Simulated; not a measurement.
## AlN (honeycomb monolayer): the gap up the ladder of methods

Wanted: a ladder of band gaps for AlN (honeycomb monolayer), cheapest first.

Main program and level: unnamed code; density functionals, hybrids and G0W0, plane waves, PAW.

In doubt: masses and optical values from hybrid runs of this build are listed as unsure (step 7), which bears on the screening that GW takes from such a start.

## 1. The structure

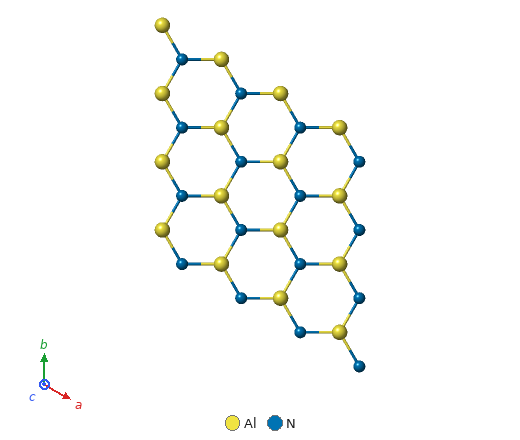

The starting structure, seen from above (aluminium yellow, nitrogen blue). 4×4×1 cells are drawn.

The cell holds 2 atoms: 1 Al and 1 N. Its edges and angles: a = 3.126 Å, b = 3.126 Å, c = 23.200 Å, α = 90.0°, β = 90.0°, γ = 120.0°. Vacuum lies along c.

The structure was relaxed with PBE. The runs that relaxed it are not among those shown. The Coulomb interaction is cut off across the vacuum.

## 2. PBE on the 9×9×1 mesh

The cheap functional maps the bands first; the places of the edges decide which points the dearer methods must see.

This step: DFT, PBE, plane waves, PAW; PAW set soft_1.

File input.yaml:

```yaml
crystal:
  lattice:
    - [3.1264613863, 0.0, 0.0]
    - [-1.5632306931, 2.7075949845, 0.0]
    - [0.0, 0.0, 23.2]
  atoms:
    - { symbol: Al, position: [0.3333333333, 0.6666666667, 0.5000000517] }
    - { symbol: "N", position: [0.6666666667, 0.3333333333, 0.4999999483] }
  periodic: [true, true, false]
kpoints:
  mp_grid: { grid: [9, 9, 1] }
  band_path:
    path:
      - [0, 0, 0]
      - [0.5, 0, 0]
      - [0.3333333333333, 0.3333333333333, 0]
      - [0, 0, 0]
    npoints: 10
hamiltonian:
  xc: pbe
  pseudopotentials: { kind: paw, paw: { folder: soft_1 } }
scf:
  occupations: { method: fermi_dirac, width: 0.02 }
  n_extra_bands: 4
output:
  eigenvalues: true
  write_density: true
  write_potential: true
  elf: true
  volumetric_format: npy
```

Command:

```
> dft run input.yaml --threads 4 --pin off --max-ram 17510MiB --backend cpu --events-out ev --progress --plain --runs-dir out
```

Numbers of over 12 decimals in the logs are rounded to 6 here.

The log of the run:

```text
Warning: the atoms were moved onto the symmetric positions of the space group found under crystal.symmetry.tolerance 1.0e-5 (fractional; no operation is sought that the atoms, as they stand in a round, miss by more than twice it, and no atom is moved by as much as it), and the run uses the moved positions. Before a round's move an operation carried an atom to 2.40e-6 Å from where it should land, the largest such dist [...]
scf.n_extra_bands = 4 over 4 filled bands (N_el = 8.0): the run solves 8 bands
Engine: dft, aarch64-unknown-linux-gnu
Pseudopotentials: kind: paw
Pseudopotential: Al, paw, valence charge 3, recommended cutoff 420 eV (normal), soft_1/Al.paw
Pseudopotential: N, paw, valence charge 5, recommended cutoff 420 eV (normal), soft_1/N.paw
Functional definition: PBE
  parameter kappa = 0.804
  parameter beta = 0.066725
  exchange = pbe_x(kappa = kappa, mu = beta*pi^2/3)
  correlation = pbe_c(beta = beta)
Crystal: 2 atoms, lattice volume = 196.392 Å³
Basis set: ecut = 420 eV, 3809 PW (Γ)
Bands: 8, of which v1, the nominal top of the filled ones, is band 4 counted from 1 (3 counted from 0)
Symmetry: 12 space group operations
Space group: P-6m2 (ITA 187), of the structure as read, at distance tolerance 5.8e-5 Å
k-points: 12 of 81 (time reversal used)
Non-local potential: Al, projectors of the file, l = 0: 2, l = 1: 2, l = 2: 1
Non-local potential: N, projectors of the file, l = 0: 2, l = 1: 2, l = 2: 1
PAW form: soft (Blöchl's): semilocal exchange-correlation on the pseudo side does not see the compensation charge
PAW one-centre angular grid: Al, 110 points (default); XC on 64 Gauss nodes
PAW one-centre angular grid: N, 110 points (default); XC on 64 Gauss nodes
Initial density: superposition of atomic densities (neutral atoms: chi_scale 0, normalization atom)
Initial wavefunctions: pseudopotential atomic-orbital guess
Functional: x = pbe(κ = 0.804, μ = 0.219515), c = pbe(β = 0.066725)
SCF iter   1: F=—  HF=-927.118324 eV  |F-HF|=—  |Δ(HF+E_count)|=         —  Δρ=6.84e-2  dr2=1.28e1  ethr=3.10e-3  ⟨swp⟩=10.8  Hψ=1242  notcnv=0
preconditioner: auto → none  [insulator: Δε(μ)=6.060 eV  Ē_g=15.221 eV  σ=0.020 eV  W_gap=1.00  n_scr=10 (ndim 8)  ℏωp=7.5 eV  f_vac=0.744  D(μ)=0.00/eV (n_scr^D=0)  ε∞_Penn≈1.2]
SCF iter   2: F=—  HF=-924.210848 eV  |F-HF|=—  |Δ(HF+E_count)|=    2.91e0  Δρ=4.81e-2  dr2=3.52e0  ethr=3.10e-3  ⟨swp⟩=4.9  Hψ=443  notcnv=0
SCF iter   3: F=—  HF=-923.280641 eV  |F-HF|=—  |Δ(HF+E_count)|=   9.30e-1  Δρ=1.05e-2  dr2=1.63e-1  ethr=3.10e-3  ⟨swp⟩=3.6  Hψ=335  notcnv=0
SCF iter   4: F=—  HF=-923.250869 eV  |F-HF|=—  |Δ(HF+E_count)|=   2.98e-2  Δρ=3.08e-3  dr2=3.30e-2  ethr=2.04e-3  ⟨swp⟩=4.7  Hψ=304  notcnv=0
SCF iter   5: F=—  HF=-923.241698 eV  |F-HF|=—  |Δ(HF+E_count)|=   9.17e-3  Δρ=1.18e-3  dr2=4.88e-3  ethr=4.13e-4  ⟨swp⟩=3.4  Hψ=215  notcnv=0
SCF iter   6: F=—  HF=-923.240135 eV  |F-HF|=—  |Δ(HF+E_count)|=   1.56e-3  Δρ=1.52e-4  dr2=5.44e-5  ethr=6.10e-5  ⟨swp⟩=4.0  Hψ=222  notcnv=0
SCF iter   7: F=—  HF=-923.240104 eV  |F-HF|=—  |Δ(HF+E_count)|=   3.01e-5  Δρ=4.44e-5  dr2=7.10e-6  ethr=6.80e-7  ⟨swp⟩=2.5  Hψ=182  notcnv=0
SCF iter   8: F=-923.240102 eV  HF=-923.240102 eV  |F-HF|=3.98e-9  |Δ(HF+E_count)|=   1.97e-6  Δρ=3.94e-6  dr2=1.36e-8  ethr=1.25e-9  ⟨swp⟩=6.2  Hψ=877  notcnv=0
SCF 1 converged in 8 iterations: F = -923.240102 eV  dr2 = 1.36e-8
[...]
NSCF: frozen V_eff on 31 k-points
WARN: The output density's exchange-correlation potential varies sharply where the density is thin. Do not read a vacuum level from v_tot or v_xc, or from such a field of the output density. On a cell that repeats whose density bears no net charge and no dipole along the vacuum's axis use v_es (v_loc + v_h of the components); under efield.dipole_correction with no amplitude use v_es + v_field, which holds any externa [...]
SCF converged after 8 iterations
Free energy (F): -923.240102 eV
Harris-Foulkes:  -923.240102 eV  (|F-HF|=3.98e-9)
Internal energy: -923.240102 eV  (E = F + TS)
E sigma→0 (E₀):  -923.240102 eV
Fermi energy:    -3.858906 eV
--- Per-component energies (eV) ---
  E_band       = -80.289777
  E_kinetic    = 153.000333
  E_local      = -3797.040377  (includes V_loc(G=0)·N_el)
  E_nonlocal   = 45.117852
  E_hartree    = 1823.620327
  E_xc         = -97.289874
  E_vxc        = -104.497367  (∫ρ·V_xc dr)
  E_paw        = -597.888912  (= ΣΔE_a)
  E_vpaw       = -24.109474  (= ΣTr[D̂ρ^β])
  E_aug_tail   = 0.000868  (compensation charges beyond the density's cutoff)
  E_ewald      = 1547.239682
  E_smearing   = -0.000000  (= −TS)
  E_closure    = 0.000000  (closes the sum)
  Σ components = -923.240102   (vs F -923.240102, Δ=0.00e0)
--- Band table (eV; the first three rows and the last of 12) ---
  k-point 0: bands = ["-18.9887", "-7.5693", "-6.0321", "-6.0321", "-2.4131", "-0.4459 (-0.4517°)", "0.1763", "0.6965"]
  k-point 1: bands = ["-18.8580", "-7.4016", "-6.6742", "-6.1285", "-1.9774", "-0.2480 (-0.2524°)", "0.4627", "0.9128"]
  k-point 2: bands = ["-18.4993", "-7.9734", "-6.9275", "-6.3584", "-1.0666", "0.2435 (0.2424°)", "1.2497", "1.5189"]
  k-point 11: bands = ["-17.4203", "-9.1449", "-8.9152", "-5.3187", "0.7131", "2.7670", "2.9793", "3.8243"]
  ° read free of the cell's end (the report's vacuum.weakly_bound_levels)
```

Elapsed: 1.8 s, on 4 threads of Arm Neoverse V1, shared host; peak memory 0.4 GiB; 6.3 s of CPU time.

This step gave:

* filled bands: 4
* gap: 2.906 eV
* valence top at: K
* conduction bottom at: Γ
* least direct gap: 3.619 eV
* cell height: 23.20 Å
* thickness between outer atoms: 1.78e-15 Å
* ionisation potential (top face): 5.319 eV
* electron affinity (top face): 2.413 eV

The gap is indirect, with the least direct gap 0.71 eV higher.

## 3. r2SCAN on the 9×9×1 mesh

r2SCAN sits between gradient functionals and hybrids in what it does to gaps, at little more than semilocal cost.

This step: DFT, r2SCAN, plane waves, PAW; PAW set soft_1.

input.yaml, the sections that differ from step 2:

```yaml
kpoints:
  mp_grid: { grid: [9, 9, 1] }
  band_path:
    path: [[0.0, 0.0, 0.0], [0.5, 0.0, 0.0], [0.3333333333, 0.3333333333, 0.0]]
    npoints: 1
hamiltonian:
  xc: r2scan
  pseudopotentials: { kind: paw, paw: { folder: soft_1 } }
scf:
  occupations: { method: fixed }
  n_extra_bands: 4
# crystal, output: as in step 2
```

The log of the run:

```text
[...]
Crystal: 2 atoms, lattice volume = 196.392 Å³
Basis set: ecut = 500 eV, 4957 PW (Γ), exchange–correlation on 96×96×720 points (64 copies of the dense FFT grid, shifted against one another)
Bands: 8, of which v1, the nominal top of the filled ones, is band 4 counted from 1 (3 counted from 0)
[... 1 set-up line as in the run before ...]
[...]
k-points: 12 of 81 (time reversal used)
[...]
SCF iter   1: F=—  HF=-930.712467 eV  |F-HF|=—  |Δ(HF+E_count)|=         —  Δρ=6.54e-2  dr2=1.19e1  dr2_τ=9.57e-1  ethr=3.10e-3  ⟨swp⟩=6.5  Hψ=790  notcnv=0  defer=23
[...]
SCF iter   8: F=-927.299041 eV  HF=-927.299041 eV  |F-HF|=9.37e-10  |Δ(HF+E_count)|=   2.06e-8  Δρ=7.92e-7  dr2=2.07e-9  dr2_τ=3.17e-11  ethr=4.09e-10  ⟨swp⟩=2.8  Hψ=456  notcnv=0
SCF 1 converged in 8 iterations: F = -927.299041 eV  dr2 = 2.07e-9
[...]
NSCF: frozen V_eff on 3 k-points
[...]
SCF converged after 8 iterations
Free energy (F): -927.299041 eV
[...]
Internal energy: -927.299041 eV  (E = F + TS)
E sigma→0 (E₀):  -927.299041 eV
Fermi energy:    -5.543612 eV
[...]
--- Band table (eV; the first three rows and the last of 12) ---
[...]
° read free of the cell's end (the report's vacuum.weakly_bound_levels)
```

Elapsed: 3.7 s, on 4 threads; peak memory 0.71 GiB.

Numbers from this step:

- gap: 3.404 eV
- valence top at: K
- conduction bottom at: Γ
- least direct gap: 4.120 eV
- cell height: 23.20 Å
- thickness between outer atoms: 1.78e-15 Å
- ionisation potential (top face): 5.544 eV
- electron affinity (top face): 2.140 eV

The gap stands +0.50 eV against PBE.

## 4. HSE06 on the 6×6×1 mesh

HSE06 mixes in a quarter of exact exchange at short range. Exchange couples all pairs of k points, which makes a full band path dear, so levels are read on the mesh and at chosen points.

This step: DFT, HSE06, plane waves, PAW; PAW set soft_1.

Changes to input.yaml since step 3:

```diff
@@ -10,3 +10,3 @@
 kpoints:
-  mp_grid: { grid: [9, 9, 1] }
+  mp_grid: { grid: [6, 6, 1] }
   band_path:
@@ -15,3 +15,3 @@
 hamiltonian:
-  xc: r2scan
+  xc: hse06
   pseudopotentials: { kind: paw, paw: { folder: soft_1 } }
@@ -20,7 +20,4 @@
   n_extra_bands: 4
+  convergence: { dr2_threshold: 1.0e-10 }
 output:
   eigenvalues: true
-  write_density: true
-  write_potential: true
-  elf: true
-  volumetric_format: npy
```

The log of the run:

```text
[...]
davidson cushion auto → on  (no smearing: the cushion is to keep the highest requested band from converging to the state above it; pin scf.eigensolver.cushion to override)
Crystal: 2 atoms, lattice volume = 196.392 Å³
Basis set: ecut = 420 eV, 3809 PW (Γ)
Bands: 8, of which v1, the nominal top of the filled ones, is band 4 counted from 1 (3 counted from 0)
[... 1 set-up line as in the run before ...]
[...]
Free energy (F): -923.593853 eV
Frozen-core exchange: fock
[...]
Internal energy: -923.593853 eV  (E = F + TS)
E sigma→0 (E₀):  -923.593853 eV
Fermi energy:    -6.054410 eV
[...]
--- Band table (eV; the first three rows and the last of 7) ---
[...]
the weakly bound empty levels are not read free of the cell's end (exact_exchange)
```

The job ended after 14 s (4 threads; peak memory 0.83 GiB).

Numbers from this step:

| Property | Result |
| --- | --- |
| gap | 4.018 eV |
| valence top at | K |
| conduction bottom at | Γ |
| least direct gap | 4.827 eV |
| ionisation potential (top face) | 6.054 eV |
| electron affinity (top face) | 2.037 eV |

The gap stands +1.11 eV against PBE.

## 5. PBE0 on the 6×6×1 mesh

PBE0 differs from HSE06 by long-range exchange, so the pair shows what that tail is worth.

This step: DFT, PBE0, plane waves, PAW; PAW set soft_1.

Changes to input.yaml since step 4:

```diff
@@ -15,3 +15,3 @@
 hamiltonian:
-  xc: hse06
+  xc: pbe0
   pseudopotentials: { kind: paw, paw: { folder: soft_1 } }
@@ -20,4 +20,7 @@
   n_extra_bands: 4
-  convergence: { dr2_threshold: 1.0e-10 }
 output:
   eigenvalues: true
+  write_density: true
+  write_potential: true
+  elf: true
+  volumetric_format: npy
```

The log of the run:

```text
[...]
Crystal: 2 atoms, lattice volume = 196.392 Å³
Basis set: ecut = 420 eV, 3809 PW (Γ)
Bands: 8, of which v1, the nominal top of the filled ones, is band 4 counted from 1 (3 counted from 0)
[... 1 set-up line as in the run before ...]
[...]
k-points: 7 of 36 (time reversal used)
[...]
SCF 3 converged in 2 iterations: F = -923.824792 eV  dr2 = 1.12e-8
[...]
Free energy (F): -923.824792 eV
Frozen-core exchange: fock
[...]
Internal energy: -923.824792 eV  (E = F + TS)
E sigma→0 (E₀):  -923.824792 eV
Fermi energy:    -6.447023 eV
[...]
--- Band table (eV; the first three rows and the last of 7) ---
[...]
the weakly bound empty levels are not read free of the cell's end (exact_exchange)
```

It took 15 s on 4 threads; peak memory 0.81 GiB; 54 s of CPU time.

This step gave:

* gap: 4.744 eV
* valence top at: K
* conduction bottom at: Γ
* least direct gap: 5.552 eV
* ionisation potential (top face): 6.447 eV
* electron affinity (top face): 1.703 eV

The gap stands +1.84 eV against PBE.

## 6. G0W0@PBE, 6×6×1 mesh, 380 empty bands, screening to 90 eV, PAW set soft_1 files

G0W0 replaces the xc potential by the self-energy, built once from these orbitals. Only a window of levels is corrected, while the sums run over the empty bands that the input names. This step takes PAW set soft_1 files.

This step: G0W0 on PBE, plane waves, PAW; PAW set soft_1.

File input.yaml:

```yaml
crystal:
  lattice:
    - [3.1264613863, 0.0, 0.0]
    - [-1.5632306931, 2.7075949845, 0.0]
    - [0.0, 0.0, 23.2]
  atoms:
    - { symbol: Al, position: [0.3333333333, 0.6666666667, 0.5000000517] }
    - { symbol: "N", position: [0.6666666667, 0.3333333333, 0.4999999483] }
  periodic: [true, true, false]
kpoints:
  mp_grid: { grid: [6, 6, 1] }
hamiltonian:
  xc: pbe
  pseudopotentials: { kind: paw, paw: { folder: soft_1 } }
scf:
  occupations: { method: fixed }
  convergence: { dr2_threshold: 1.0e-10 }
gw:
  n_empty_bands: 380
  ecut_chi: 90.0
  qp_bands: [v2, c2]
  qp_kpoints: band_edges
  screening: { model: contour_deformation }
```

The log of the run:

```text
[...]
Crystal: 2 atoms, lattice volume = 196.392 Å³
Basis set: ecut = 420 eV, 3809 PW (Γ)
Bands: 8, of which v1, the nominal top of the filled ones, is band 4 counted from 1 (3 counted from 0)
[... 1 set-up line as in the run before ...]
[...]
k-points: 7 of 36 (time reversal used)
[...]
1     6     -0.0202    -2.2548    -1.3384    -4.2994  0.8884     0.6918     0.6860  root
[...]
6     3     -8.9134   -20.3371     3.6420   -15.0780  0.7356   -10.6189   -10.5304  root
     6     4     -5.3169   -19.5490     2.5252   -15.6268  0.7658    -6.7514    -6.7138  root
     6     5      0.7140    -3.9205    -3.2701    -8.3349  0.8164     1.8821     1.8582  root
     6     6      2.7682    -5.2379    -3.7217   -10.2378  0.7666     4.1065     4.0465  root
[key lines of the parts left out:]
SCF converged after 10 iterations
Free energy (F): -923.239321 eV
Fermi energy:    -5.316924 eV
```

The job ended after 91 s (4 threads; peak memory 2.5 GiB; 5.8 min of CPU time).

This step gave:

- bands summed: 384
- plane waves in the screening matrix: 413
- G0W0 gap on the mesh: 5.309 eV
- k of the valence top: 0.3333, 0.3333, 0
- k of the conduction bottom: 0, 0, 0
- starting gap on the mesh: 2.905 eV
- least direct G0W0 gap on the computed points: 5.954 eV

The gap on the mesh goes from 2.90 eV to 5.31 eV, a correction of +2.40 eV. Between the two edge states, bare exchange in place of the xc potential would open the gap by 7.20 eV, and correlation takes back 4.79 eV.

## 7. G0W0@HSE06, 6×6×1 mesh, 176 empty bands, screening to 54 eV, PAW set soft_1 files

The same correction from a different start measures what one shot leaves open. Bands and cutoff are not those of the step before, so part of the change comes from them.

This step: G0W0 on HSE06, plane waves, PAW; PAW set soft_1.

input.yaml, the sections that differ from step 6:

```yaml
hamiltonian:
  xc: hse06
  pseudopotentials: { kind: paw, paw: { folder: soft_1 } }
scf:
  occupations: { method: fixed }
gw:
  n_empty_bands: 176
  ecut_chi: 54.0
  qp_bands: [v2, c2]
  qp_kpoints: band_edges
  screening: { model: contour_deformation }
# crystal, kpoints: as in step 6
```

The log of the run:

```text
[...]
Crystal: 2 atoms, lattice volume = 196.392 Å³
Basis set: ecut = 420 eV, 3809 PW (Γ)
Bands: 8, of which v1, the nominal top of the filled ones, is band 4 counted from 1 (3 counted from 0)
[... 1 set-up line as in the run before ...]
[...]
k-points: 7 of 36 (time reversal used)
[...]
1     5     -1.1961    -3.3989    -1.8358    -6.1541  0.8879    -0.2701    -0.2767  root
     1     6      0.1803    -1.5076    -0.9335    -3.0157  0.9275     0.7569     0.7549  root
[...]
6     3     -9.9821   -20.4503     3.2100   -16.3952  0.7815   -10.8404   -10.8271  root
     6     4     -6.0541   -19.5176     2.3678   -16.4173  0.8103    -6.7927    -6.7866  root
     6     5      1.2928    -3.6686    -2.8087    -7.5701  0.8538     2.3999     2.3855  root
     6     6      3.4321    -2.0819    -2.5039    -5.5455  0.8689     4.4029     4.3918  root
[key lines of the parts left out:]
Free energy (F): -923.593853 eV
Fermi energy:    -6.054093 eV
```

The job ended after 75 s (4 threads; peak memory 0.84 GiB).

This step gave:

```yaml
bands_summed: 180
plane_waves_in_the_screening_matrix: 153
g0w0_gap_on_the_mesh: 5.668 eV
k_of_the_valence_top: 0.3333, 0.3333, 0
k_of_the_conduction_bottom: 0, 0, 0
starting_gap_on_the_mesh: 4.017 eV
least_direct_g0w0_gap_on_the_computed_points: 6.258 eV
```

Against the run with 6×6×1 mesh, 380 empty bands, screening to 90 eV, PAW set soft_1 files on PBE, the gap moves by +0.36 eV, while the start moved by +1.11 eV.

## 8. All levels together

Times are wall times on 4 threads of Arm Neoverse V1, shared host, good to a factor of about two. G0W0 rows are gaps on the mesh, lowered by the amount that the mesh misses the start's edges, a rough step that assumes the same correction there, and left as they are where G0W0 moved an edge. Each GW time includes its own self-consistent start, and the row with a band path holds that path's cost.

```tsv
level	mesh	empty bands, cutoff	gap (eV)	least direct gap (eV)	time
PBE	9×9×1	-	2.91	3.62	1.8 s
r2SCAN	9×9×1	-	3.40	4.12	3.7 s
HSE06	6×6×1	-	4.02	4.83	14 s
PBE0	6×6×1	-	4.74	5.55	15 s
G0W0@PBE	6×6×1	380, 90 eV	5.31	-	91 s
G0W0@HSE06	6×6×1	176, 54 eV	5.67	-	75 s
```

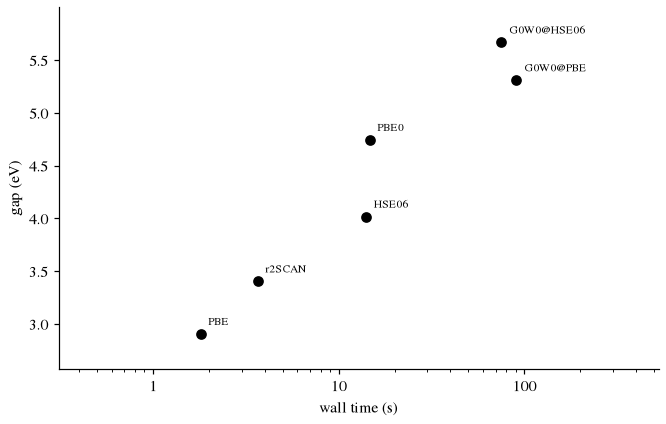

Gap against wall time for each level.

## 9. Results

- PBE: 2.91 eV
- r2SCAN: 3.40 eV
- HSE06: 4.02 eV
- PBE0: 4.74 eV
- G0W0@PBE: 5.31 eV (384 bands)
- G0W0@HSE06: 5.67 eV (180 bands)
- how G0W0 is read: gap on the mesh, lowered by the amount that the mesh misses the start's edges, a rough step that assumes the same correction there
- known limits: not at the basis limit; coarse mesh for a sheet

No functional comes within 0.25 eV of G0W0@PBE. Of the functionals, PBE0 lies nearest G0W0@PBE (−0.57 eV), at 0.16 times its time. The G0W0 values span 0.36 eV over their starting points, which themselves span 1.11 eV; the highest and lowest are at different counts of bands, so the spread is not like for like. PBE0 lies 0.73 eV above HSE06, from the long-range exchange that HSE06 screens away. The G0W0 rows differ in bands and cutoff, so their differences hold a basis part of either sign. Bands and cutoff are finite, so the gap is not at the basis limit. The miss can reach some tenths of an eV and take either sign; the mesh is an error of its own. The mesh in the plane is coarse for a sheet; gap and any exciton binding can still move on denser ones.

[Paths, hosts, dates, memory and timing lines, banners, echoed tables and standing remarks are left out of the program output.]

[Logs are printed without paths, hosts, clocks, repeated set-up lines and the standing remarks that a program may print on its own settings, such as how far it seeks lower states.]

[Runs of the session that timed out or met a known fault of the program may be left out.]

[Cells called generated may have been cut or substituted from an entry of the Crystallography Open Database or the Materials Project.]

[Hosts, paths, dates, database ids (printed as entryN), source tags and the programs' standing remarks are cut or masked in the printed files.]
